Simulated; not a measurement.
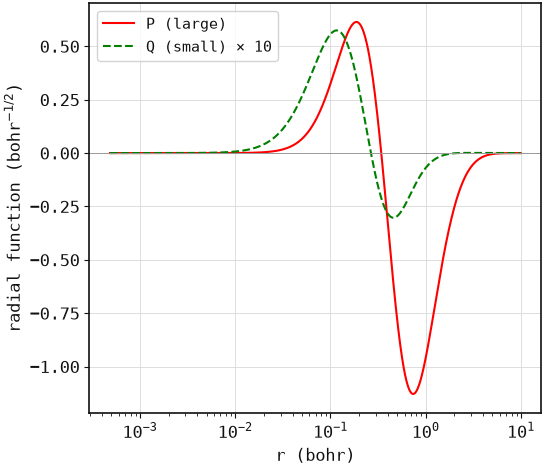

System: Rf⁺ (Z = 104, 103 electrons), configuration [Rn] 5f14 6d1 7s2 (6d3/2: 1). Level of theory: Dirac Kohn-Sham, Slater X-alpha with alpha = 0.614, spin-unpolarised, spherical densities, point nucleus. Computed with the in-house radial solver.

The plot shows the large and small radial components of one occupied spinor.

> Which spinor (n, l, j) is it?

It is 5f5/2. The spinor has κ = 3: the large component has l = 3 and 1 radial node (r = 0.342 bohr), the small one has l = 2. The small component carries 0.068 % of the norm; ⟨r⟩ = 0.937 bohr and the eigenvalue is −24.0 eV. The nodes of P give n − l − 1 and its extent picks the shell; Q has as many nodes as P for κ < 0 and one more for κ > 0.

The run behind this took 0.18 s of wall time on one thread (processor not recorded).
